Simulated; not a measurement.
# AlZnMo in the AlB2 type: electron–phonon coupling and resistivity

How good a conductor is AlZnMo in the AlB2 type when only phonons scatter, and how much computing does the answer need?

Calculated with an electronic-structure code; DFT PBE, scalar-relativistic, plane waves, PAW; PAW set soft_1.

The structure was built from a prototype and need not be the compound's stable phase.

### Step 1. The structure

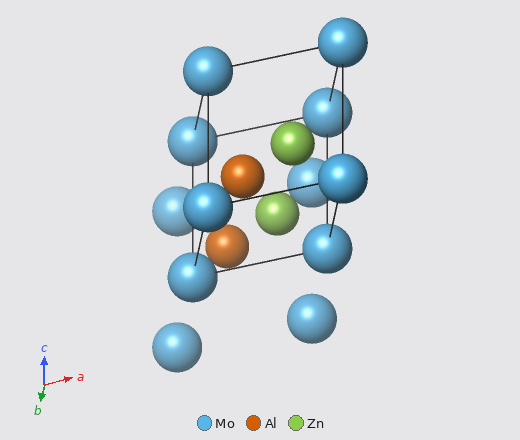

The starting structure, seen from a free direction (molybdenum blue, aluminium orange, zinc green). 1×2×1 cells are drawn. Some periodic images of atoms are drawn too.

### Step 2. Relaxation

The structure is brought to rest under this functional.

input.yaml

```yaml
crystal:
  lattice:
    - [3.73452, 0.0, 0.0]
    - [-1.86726, 3.23419, 0.0]
    - [0.0, 0.0, 3.92125]
  atoms:
    - { symbol: Mo, position: [0.0, 0.0, 0.0] }
    - { symbol: Al, position: [0.33333333, 0.66666667, 0.5] }
    - { symbol: Zn, position: [0.66666667, 0.33333333, 0.5] }
kpoints:
  mp_grid: { grid: [9, 9, 8] }
hamiltonian:
  xc: pbe
  pseudopotentials: { kind: paw, paw: { folder: soft_1 } }
scf:
  occupations: { method: gaussian, width: 0.1 }
output:
  forces: true
  stress: true
  eigenvalues: true
relax:
  adjacent_minimum: "off"
  f_tol: 0.005
  max_steps: 80
  cell: { stress_tol: 0.05 }
```

Command:

```
dft run input.yaml --threads 4 --pin off --max-ram 12288MiB --backend cpu --events-out ev --progress --plain --runs-dir out
```

Numbers of over 12 decimals in the logs are rounded to 6 here.

The log of the run:

```text
Engine: dft, aarch64-unknown-linux-gnu
Pseudopotentials: kind: paw
Pseudopotential: Mo, paw, valence charge 14, recommended cutoff 420 eV (normal), soft_1/Mo.paw
Pseudopotential: Al, paw, valence charge 3, recommended cutoff 420 eV (normal), soft_1/Al.paw
Pseudopotential: Zn, paw, valence charge 12, recommended cutoff 420 eV (normal), soft_1/Zn.paw
Functional definition: PBE
  parameter kappa = 0.804
  parameter beta = 0.066725
  exchange = pbe_x(kappa = kappa, mu = beta*pi^2/3)
  correlation = pbe_c(beta = beta)
Crystal: 3 atoms, lattice volume = 47.361 Å³
Basis set: ecut = 420 eV, 925 PW (Γ), exchange–correlation on 50×50×54 points (8 copies of the dense FFT grid, shifted against one another)
Bands: 19, of which v1, the nominal top of the filled ones, is band 15 counted from 1 (14 counted from 0)
Symmetry: 12 space group operations
Space group: P-6m2 (ITA 187), of the structure as read, at distance tolerance 3.6e-5 Å
k-points: 60 of 648 (time reversal used)
Non-local potential: Mo, projectors of the file, l = 0: 3, l = 1: 2, l = 2: 2, l = 3: 1
Non-local potential: Al, projectors of the file, l = 0: 2, l = 1: 2, l = 2: 1
Non-local potential: Zn, projectors of the file, l = 0: 2, l = 1: 2, l = 2: 3, l = 3: 1
PAW form: soft (Blöchl's): semilocal exchange-correlation on the pseudo side does not see the compensation charge
PAW one-centre angular grid: Mo, 590 points (default); XC on 64 Gauss nodes
PAW one-centre angular grid: Al, 110 points (default); XC on 64 Gauss nodes
PAW one-centre angular grid: Zn, 590 points (default); XC on 64 Gauss nodes
Initial density: superposition of atomic densities (chi_scale 0.1, normalization cell, long waves kept (reshape's long-wave potential 0.00 eV rms))
Initial wavefunctions: pseudopotential atomic-orbital guess
Functional: x = pbe(κ = 0.804, μ = 0.219515), c = pbe(β = 0.066725)
SCF iter   1: F=—  HF=-8813.542565 eV  |F-HF|=—  |Δ(HF+E_count)|=         —  Δρ=1.21e-1  dr2=1.40e1  ethr=3.10e-3  ⟨swp⟩=5.2  Hψ=5675  notcnv=0
preconditioner: auto → none  [metal: Δε(μ)=0.049 eV  Ē_g=9.145 eV  σ=0.100 eV  W_gap=0.26  n_scr=8 (ndim 8)  ℏωp=24.7 eV  f_vac=0.000  D(μ)=1.49/eV (n_scr^D=8)  sad-step TF]
SCF iter   2: F=—  HF=-8811.817362 eV  |F-HF|=—  |Δ(HF+E_count)|=    1.73e0  Δρ=8.16e-2  dr2=6.56e0  ethr=3.10e-3  ⟨swp⟩=3.0  Hψ=2686  notcnv=0  defer=15
SCF iter   3: F=—  HF=-8810.783507 eV  |F-HF|=—  |Δ(HF+E_count)|=    1.03e0  Δρ=4.99e-2  dr2=8.76e-1  ethr=3.10e-3  ⟨swp⟩=3.7  Hψ=2715  notcnv=0  defer=15
SCF iter   4: F=—  HF=-8810.556068 eV  |F-HF|=—  |Δ(HF+E_count)|=   2.27e-1  Δρ=6.27e-3  dr2=1.05e-2  ethr=3.02e-3  ⟨swp⟩=2.1  Hψ=2499  notcnv=0  defer=9
SCF iter   5: F=—  HF=-8810.559535 eV  |F-HF|=—  |Δ(HF+E_count)|=   3.47e-3  Δρ=2.62e-3  dr2=6.53e-3  ethr=3.63e-5  ⟨swp⟩=2.0  Hψ=2489  notcnv=0  defer=9
SCF iter   6: F=—  HF=-8810.558508 eV  |F-HF|=—  |Δ(HF+E_count)|=   1.03e-3  Δρ=4.40e-4  dr2=1.37e-4  ethr=2.25e-5  ⟨swp⟩=2.0  Hψ=1280  notcnv=0  defer=9
SCF iter   7: F=—  HF=-8810.558512 eV  |F-HF|=—  |Δ(HF+E_count)|=   3.90e-6  Δρ=9.81e-5  dr2=4.17e-6  ethr=4.72e-7  ⟨swp⟩=2.0  Hψ=1392  notcnv=0  defer=9
SCF iter   8: F=—  HF=-8810.558563 eV  |F-HF|=—  |Δ(HF+E_count)|=   5.13e-5  Δρ=2.13e-5  dr2=9.21e-8  ethr=3.45e-10  ⟨swp⟩=5.5  Hψ=5533  notcnv=0
SCF iter   9: F=-8810.558563 eV  HF=-8810.558563 eV  |F-HF|=2.61e-9  |Δ(HF+E_count)|=   8.99e-8  Δρ=4.13e-6  dr2=2.78e-9  ethr=3.18e-10  ⟨swp⟩=2.5  Hψ=4044  notcnv=0
SCF 1 converged in 9 iterations: F = -8810.558563 eV  dr2 = 2.78e-9
  greatest PAW one-centre occupation: 0.999 electrons in one spin orbital (limit 2), on the Mo atom at site 0 (counted from 0), in its partial waves of l = 0
relax step   1: F+E_penalty+E_count = -8810.55856297 eV  Δ(F+E_penalty+E_count) = +0.000e0 eV  max|allowed force component| = 7.093e-17 eV/Å  Δτ_max = 0.0000 Å  P = +3.732 GPa  Ω = 47.361 Å³  (9 SCF iters, dr2 threshold 1.00e-7 eV, accepted)
Crystal: 3 atoms, lattice volume = 46.910 Å³
Basis set: ecut = 420 eV, 901 PW (Γ), exchange–correlation on 50×50×54 points (8 copies of the dense FFT grid, shifted against one another)
Initial density: handed on by an earlier stage of this run
Initial wavefunctions: those handed on with the density
iter 1 solved again at ethr=4.57e-5 eV; its pass at ethr=3.10e-3 eV (dr2=1.32e-2 eV) is discarded
SCF iter   1: F=—  HF=-8811.141351 eV  |F-HF|=—  |Δ(HF+E_count)|=         —  Δρ=5.34e-3  dr2=1.35e-2  ethr=4.57e-5  ⟨swp⟩=1.0  Hψ=7570  notcnv=0
preconditioner: auto → none  [metal: Δε(μ)=0.043 eV  Ē_g=8.161 eV  σ=0.100 eV  W_gap=0.23  n_scr=8 (ndim 8)  ℏωp=24.8 eV  f_vac=0.000  D(μ)=1.44/eV (n_scr^D=8)]
SCF iter   2: F=—  HF=-8811.139518 eV  |F-HF|=—  |Δ(HF+E_count)|=   1.83e-3  Δρ=2.12e-3  dr2=1.61e-3  ethr=4.57e-5  ⟨swp⟩=2.1  Hψ=1572  notcnv=0
SCF iter   3: F=—  HF=-8811.139582 eV  |F-HF|=—  |Δ(HF+E_count)|=   6.46e-5  Δρ=8.97e-4  dr2=1.84e-4  ethr=5.57e-6  ⟨swp⟩=2.0  Hψ=1687  notcnv=0
SCF iter   4: F=—  HF=-8811.139603 eV  |F-HF|=—  |Δ(HF+E_count)|=   2.09e-5  Δρ=3.07e-4  dr2=2.02e-5  ethr=6.34e-7  ⟨swp⟩=2.2  Hψ=1613  notcnv=0
SCF iter   5: F=—  HF=-8811.139603 eV  |F-HF|=—  |Δ(HF+E_count)|=   1.31e-7  Δρ=6.95e-5  dr2=8.81e-7  ethr=6.97e-8  ⟨swp⟩=2.0  Hψ=1539  notcnv=0
SCF iter   6: F=-8811.139604 eV  HF=-8811.139604 eV  |F-HF|=2.42e-9  |Δ(HF+E_count)|=   3.69e-7  Δρ=8.09e-6  dr2=1.50e-8  ethr=1.03e-9  ⟨swp⟩=7.0  Hψ=5766  notcnv=0
SCF 2 converged in 6 iterations: F = -8811.139604 eV  dr2 = 1.50e-8
relax step   2: F+E_penalty+E_count = -8811.13960362 eV  Δ(F+E_penalty+E_count) = -5.810e-1 eV  max|allowed force component| = 1.388e-16 eV/Å  Δτ_max = 0.0000 Å  P = +1.902 GPa  Ω = 46.910 Å³  energy of the carried Pulay correction = +1.535e-4 eV  (6 SCF iters, dr2 threshold 3.00e-7 eV, accepted)
Crystal: 3 atoms, lattice volume = 46.303 Å³
Basis set: ecut = 420 eV, 923 PW (Γ), exchange–correlation on 50×50×54 points (8 copies of the dense FFT grid, shifted against one another)
iter 1 solved again at ethr=4.23e-5 eV; its pass at ethr=3.10e-3 eV (dr2=1.23e-2 eV) is discarded
SCF iter   1: F=—  HF=-8811.584935 eV  |F-HF|=—  |Δ(HF+E_count)|=         —  Δρ=5.20e-3  dr2=1.25e-2  ethr=4.23e-5  ⟨swp⟩=1.5  Hψ=7774  notcnv=0
preconditioner: auto → none  [metal: Δε(μ)=0.026 eV  Ē_g=8.184 eV  σ=0.100 eV  W_gap=0.15  n_scr=8 (ndim 8)  ℏωp=25.0 eV  f_vac=0.000  D(μ)=2.12/eV (n_scr^D=20)]
SCF iter   2: F=—  HF=-8811.582686 eV  |F-HF|=—  |Δ(HF+E_count)|=   2.25e-3  Δρ=2.10e-3  dr2=1.26e-3  ethr=4.23e-5  ⟨swp⟩=2.5  Hψ=1617  notcnv=0
SCF iter   3: F=—  HF=-8811.582759 eV  |F-HF|=—  |Δ(HF+E_count)|=   7.32e-5  Δρ=7.57e-4  dr2=1.06e-4  ethr=4.36e-6  ⟨swp⟩=2.3  Hψ=1857  notcnv=0
[...]
[... from here on, the SCF cycles and remarks between the steps are left out ...]
relax step   4: F+E_penalty+E_count = -8811.90205251 eV  Δ(F+E_penalty+E_count) = -3.192e-1 eV  max|allowed force component| = 1.110e-16 eV/Å  Δτ_max = 0.0000 Å  P = +1.368 GPa  Ω = 45.488 Å³  energy of the carried Pulay correction = +6.320e-4 eV  (6 SCF iters, dr2 threshold 3.00e-7 eV, accepted)
relax step   5: F+E_penalty+E_count = -8812.12346797 eV  Δ(F+E_penalty+E_count) = -2.214e-1 eV  max|allowed force component| = 2.436e-16 eV/Å  Δτ_max = 0.0000 Å  P = +2.002 GPa  Ω = 44.765 Å³  energy of the carried Pulay correction = +8.807e-4 eV  (6 SCF iters, dr2 threshold 3.00e-7 eV, accepted)
relax step   6: F+E_penalty+E_count = -8812.40542728 eV  Δ(F+E_penalty+E_count) = -2.820e-1 eV  max|allowed force component| = 1.434e-16 eV/Å  Δτ_max = 0.0000 Å  P = +1.425 GPa  Ω = 44.416 Å³  energy of the carried Pulay correction = +1.009e-3 eV  (6 SCF iters, dr2 threshold 3.00e-7 eV, accepted)
relax step   7: F+E_penalty+E_count = -8812.60643718 eV  Δ(F+E_penalty+E_count) = -2.010e-1 eV  max|allowed force component| = 2.113e-16 eV/Å  Δτ_max = 0.0000 Å  P = +3.745 GPa  Ω = 43.517 Å³  energy of the carried Pulay correction = +1.323e-3 eV  (6 SCF iters, dr2 threshold 3.00e-7 eV, accepted)
relax step   8: F+E_penalty+E_count = -8812.61727373 eV  Δ(F+E_penalty+E_count) = -1.084e-2 eV  max|allowed force component| = 3.547e-17 eV/Å  Δτ_max = 0.0000 Å  P = -2.669 GPa  Ω = 45.247 Å³  energy of the carried Pulay correction = +7.508e-4 eV  (6 SCF iters, dr2 threshold 3.00e-7 eV, accepted)
relax step   9: F+E_penalty+E_count = -8812.63151678 eV  Δ(F+E_penalty+E_count) = -1.424e-2 eV  max|allowed force component| = 6.939e-17 eV/Å  Δτ_max = 0.0000 Å  P = -0.182 GPa  Ω = 44.529 Å³  energy of the carried Pulay correction = +9.854e-4 eV  (6 SCF iters, dr2 threshold 3.00e-7 eV, accepted)
relax step  10: F+E_penalty+E_count = -8812.63156567 eV  Δ(F+E_penalty+E_count) = -4.889e-5 eV  max|allowed force component| = 6.206e-17 eV/Å  Δτ_max = 0.0000 Å  P = +0.001 GPa  Ω = 44.479 Å³  energy of the carried Pulay correction = +1.002e-3 eV  (6 SCF iters, dr2 threshold 1.53e-7 eV, accepted)
relax step  11: F+E_penalty+E_count = -8812.65062217 eV  Δ(F+E_penalty+E_count) = -1.906e-2 eV  max|allowed force component| = 8.635e-17 eV/Å  Δτ_max = 0.0000 Å  P = +0.725 GPa  Ω = 44.479 Å³  stress off target by 1.09e0 GPa  SCF on the basis re-selected at this cell (its energy is not comparable with the rows above)  (7 SCF iters)
relax step  12: F+E_penalty+E_count = -8812.65154719 eV  Δ(F+E_penalty+E_count) = -9.250e-4 eV  max|allowed force component| = 8.635e-17 eV/Å  Δτ_max = 0.0000 Å  P = +0.075 GPa  Ω = 44.677 Å³  energy of the carried Pulay correction = -8.105e-5 eV  (6 SCF iters, dr2 threshold 3.00e-7 eV, accepted)
relax step  13: F+E_penalty+E_count = -8812.65154805 eV  Δ(F+E_penalty+E_count) = -8.664e-7 eV  max|allowed force component| = 3.701e-17 eV/Å  Δτ_max = 0.0000 Å  P = +0.001 GPa  Ω = 44.700 Å³  energy of the carried Pulay correction = -9.043e-5 eV  (6 SCF iters, dr2 threshold 3.04e-8 eV, accepted)
iter 1 solved again at ethr=1.02e-6 eV; its pass at ethr=3.10e-3 eV (dr2=2.95e-4 eV) is discarded
SCF iter   1: F=—  HF=-8812.651624 eV  |F-HF|=—  |Δ(HF+E_count)|=         —  Δρ=1.41e-4  dr2=2.07e-7  ethr=1.02e-6  ⟨swp⟩=2.6  Hψ=8483  notcnv=0
eigensolver tolerance schedule: the retry pair's looser diagonalisation over-reported the residual by 1421.54 of it (diagonalisation noise at 0.87 of the residual, at the tolerance the schedule requests for it); recorded, not acted on — ethr = c·dr2/N_el stays at c = 1.0e-1
preconditioner: auto → none  [metal: Δε(μ)=0.069 eV  Ē_g=8.213 eV  σ=0.100 eV  W_gap=0.37  n_scr=8 (ndim 8)  ℏωp=25.5 eV  f_vac=0.000  D(μ)=2.18/eV (n_scr^D=26)]
SCF iter   2: F=—  HF=-8812.651640 eV  |F-HF|=—  |Δ(HF+E_count)|=   1.58e-5  Δρ=7.17e-5  dr2=8.66e-8  ethr=7.15e-10  ⟨swp⟩=2.3  Hψ=1921  notcnv=0
SCF iter   3: F=—  HF=-8812.651645 eV  |F-HF|=—  |Δ(HF+E_count)|=   5.17e-6  Δρ=1.58e-5  dr2=6.14e-8  ethr=2.99e-10  ⟨swp⟩=2.0  Hψ=1713  notcnv=0
SCF iter   4: F=—  HF=-8812.651645 eV  |F-HF|=—  |Δ(HF+E_count)|=   1.97e-8  Δρ=1.31e-6  dr2=3.57e-10  ethr=2.12e-10  ⟨swp⟩=2.0  Hψ=1536  notcnv=0
iter 5 did not close the SCF: its close was put off for the readings that it lacked (scf_convergence_deferred on its scf_iter line)
SCF iter   5: F=-8812.651645 eV  HF=-8812.651645 eV  |F-HF|=2.06e-10  |Δ(HF+E_count)|=  9.73e-10  Δρ=5.01e-7  dr2=1.89e-11  ethr=1.23e-12  ⟨swp⟩=2.3  Hψ=1669  notcnv=0
SCF iter   6: F=-8812.651645 eV  HF=-8812.651645 eV  |F-HF|=3.64e-12  |Δ(HF+E_count)|=  2.13e-10  Δρ=7.99e-8  dr2=6.38e-13  ethr=1.00e-12  ⟨swp⟩=4.3  Hψ=5085  notcnv=0
SCF 14 converged in 6 iterations: F = -8812.651645 eV  dr2 = 6.38e-13
relax step  14: F+E_penalty+E_count = -8812.65164529 eV  Δ(F+E_penalty+E_count) = -9.724e-5 eV  max|allowed force component| = 5.089e-17 eV/Å  Δτ_max = 0.0000 Å  P = +0.002 GPa  Ω = 44.700 Å³  stress off target by 1.76e-3 GPa  SCF on the basis re-selected at this cell (its energy is not comparable with the rows above)  (6 SCF iters)
basis re-selected at this cell: Δ(F+E_penalty+E_count) = -9.724e-5 eV, ΔP = +0.000 GPa vs the last step (what re-selecting the basis moved, of the pressure what is left beyond the Pulay correction that the steps carried, after the strain that the cell walked since its last selection, with what the two solves' SCF thresholds leave and, on support functions, any second-order correction that the steps lacked; it is no m [...]
SCF converged after 6 iterations
Free energy (F): -8812.651645 eV
Harris-Foulkes:  -8812.651645 eV  (|F-HF|=3.64e-12)
Internal energy: -8812.640734 eV  (E = F + TS)
E sigma→0 (E₀):  -8812.646190 eV
Entropy (-TS):   -0.010911 eV (-3.637 meV/atom)
Fermi energy:    13.685973 eV
--- Per-component energies (eV) ---
  E_band       = -38.423065
  E_kinetic    = 593.803890
  E_local      = -2991.777869  (includes V_loc(G=0)·N_el)
  E_nonlocal   = 975.256519
  E_hartree    = 1132.582329
  E_xc         = -293.308360
  E_vxc        = -301.219270  (∫ρ·V_xc dr)
  E_paw        = -5576.924262  (= ΣΔE_a)
  E_vpaw       = -579.650795  (= ΣTr[D̂ρ^β])
  E_aug_tail   = -0.000196  (compensation charges beyond the density's cutoff)
  E_ewald      = -2652.272785
  E_smearing   = -0.010911  (= −TS)
  E_closure    = -0.000000  (closes the sum)
  Σ components = -8812.651645   (vs F -8812.651645, Δ=0.00e0)
--- Forces (eV/Å), atoms counted from 1 ---
  atom   1  Mo    -0.00000000     0.00000000     0.00000000
  atom   2  Al    -0.00000000     0.00000000    -0.00000000
  atom   3  Zn     0.00000000    -0.00000000     0.00000000
  max |Σ_I F_I| component: 1.39e-17 eV/Å
--- Stress (GPa, compression-positive) ---
        0.001761      -0.000000      -0.000000
       -0.000000       0.001761      -0.000000
       -0.000000      -0.000000       0.001083
  P = ⅓ Tr σ = 0.0015 GPa (0.015 kbar)
--- Band table (eV; the first three rows and the last of 60) ---
  k-point 0: bands = [... 11 lower, 10.5169, 11.0198, 14.3906, 15.6636, 15.6636, 16.1222, 16.1222, 19.1408]
  k-point 1: bands = [... 11 lower, 10.8078, 11.5299, 14.1512, 14.1512, 14.6309, 17.7257, 17.7257, 19.0113]
  k-point 2: bands = [... 11 lower, 11.5950, 12.4037, 12.7291, 12.7291, 15.3589, 17.4046, 18.4199, 18.4199]
  k-point 59: bands = [... 11 lower, 11.1877, 11.8930, 13.2683, 14.2848, 15.2541, 15.7791, 16.3408, 16.7150]
--- Relaxed structure (12 steps of the walk, 12 accepted, 2 SCFs on fresh bases) ---
  F+E_penalty+E_count = -8812.65164529 eV   max|allowed force component| = 5.089e-17 eV/Å   (the final SCF, on the basis selected at the relaxed cell)
  cell:  # Å, volume = 44.6997 Å³
    - [4.335245, 6.669385837824046e-17, 0]
    - [-2.167623, 3.754433, 0]
    - [0, 0, 2.746293]
  atoms:
    - { symbol: Mo, position: [0, 0, 0] }
    - { symbol: Al, position: [0.333333, 0.666667, 0.500000] }
    - { symbol: Zn, position: [0.666667, 0.333333, 0.500000] }
```

The job ended after 30 s (4 threads of Arm Neoverse V1, shared host; peak memory 0.43 GiB; 1.9 min of CPU time).

The steps of the relaxation:

```
step  energy less that of the first step (eV)  largest force component (eV/Å)  pressure (GPa)  volume (Å³)
   1                                   0.0000                          0.0000            3.73        47.36
   2                                  -0.5810                          0.0000            1.90        46.91
   3                                  -1.0242                          0.0000            1.07        46.30
   4                                  -1.3435                          0.0000            1.37        45.49
   5                                  -1.5649                          0.0000            2.00        44.77
   6                                  -1.8469                          0.0000            1.42        44.42
   7                                  -2.0479                          0.0000            3.75        43.52
   8                                  -2.0587                          0.0000           -2.67        45.25
   9                                  -2.0730                          0.0000           -0.18        44.53
  10                                  -2.0730                          0.0000            0.00        44.48
 11*                                  -2.0921                          0.0000            0.73        44.48
  12                                  -2.0930                          0.0000            0.08        44.68
  13                                  -2.0930                          0.0000            0.00        44.70
 14*                                  -2.0931                          0.0000            0.00        44.70
```

Relaxation steps marked * repeat the geometry before them on a plane-wave basis chosen anew for their cell, so energy and pressure can jump there.

Forces are held to the 12 operations that the run works with; a distortion that breaks them can't arise in this run.

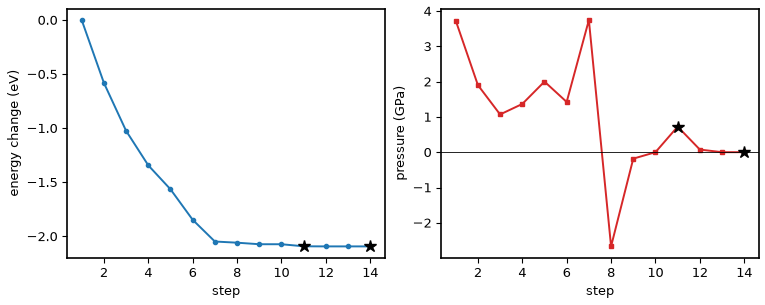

Energy and pressure along the relaxation. Stars mark steps on a basis chosen anew.

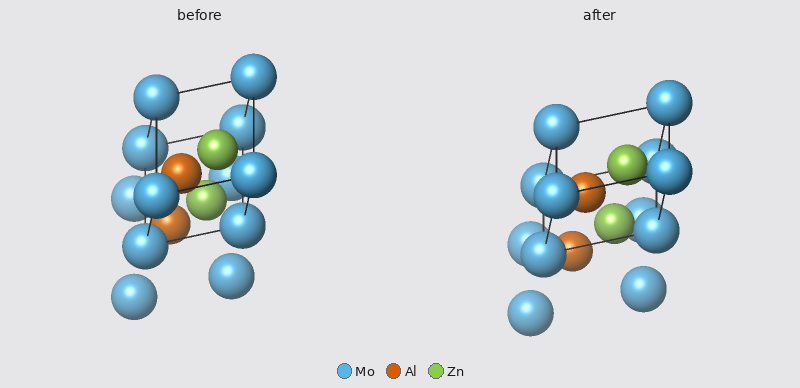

The structure before and after the relaxation, drawn at the same scale.

```
     cell as run  before  after   change
           a (Å)   3.735  4.335  +16.1 %
           b (Å)   3.735  4.335  +16.1 %
           c (Å)   3.921  2.746  -30.0 %
volume (Å³/atom)   15.79  14.90   -5.6 %
```

The relaxed structure:

```cif
data_structure
_symmetry_space_group_name_H-M 'P 1'
_symmetry_Int_Tables_number 1
_cell_length_a 4.3352
_cell_length_b 4.3352
_cell_length_c 2.7463
_cell_angle_alpha 90.000
_cell_angle_beta 90.000
_cell_angle_gamma 120.000
_cell_volume 44.70
loop_
_atom_site_label
_atom_site_type_symbol
_atom_site_fract_x
_atom_site_fract_y
_atom_site_fract_z
_atom_site_occupancy
Mo1 Mo 0.00000 0.00000 0.00000 1
Al2 Al 0.33333 0.66667 0.50000 1
Zn3 Zn 0.66667 0.33333 0.50000 1
```

Numbers from this step:

```
pressure          : 0.001535 GPa
volume per atom   : 14.90 Å³/atom
metallic on mesh  : yes
gap on the k-mesh : 0 eV
```

The largest force is now zero by symmetry and the largest stress component 0.0018 GPa.

(Part 1 of 3 ends here.)

[Logs are printed without paths, hosts, clocks, repeated set-up lines and the standing remarks that a program may print on its own settings, such as how far it seeks lower states.]

[Hosts, paths, dates, database ids (printed as entryN), source tags and the programs' standing remarks are cut or masked in the printed files.]
